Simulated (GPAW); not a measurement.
# Transmission: BN in line between two Pd chains

The transmission of BN in line between two Pd chains, at zero bias (PBE in GPAW, DZP basis). The grey steps count the channels that the perfect lead has open at each energy, the most that could pass. The atoms stand where they were built, without relaxation. Both spins are treated alike.

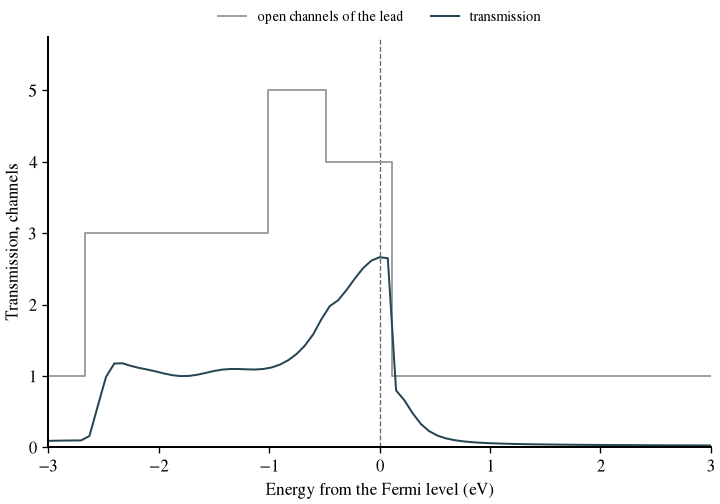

At the Fermi level the lead offers four channels for each spin, of which 2.66 get through. That makes a conductance of 2.66 G₀ (G₀ = 2e²/h) at low temperature; averaged over the energies that count at 500 K it is 2.47 G₀. The leads are straight, evenly spaced chains, which a free chain of such atoms needn't be.

Unless a measurement is named, the values are calculated.

The run (GPAW, transmission, PBE, LCAO, BPd14N, 16 atoms, k-mesh 1×1×2, basis dzp, transverse mesh 1×1) took 6.6 min on 1 thread of Arm Neoverse V2, shared host.
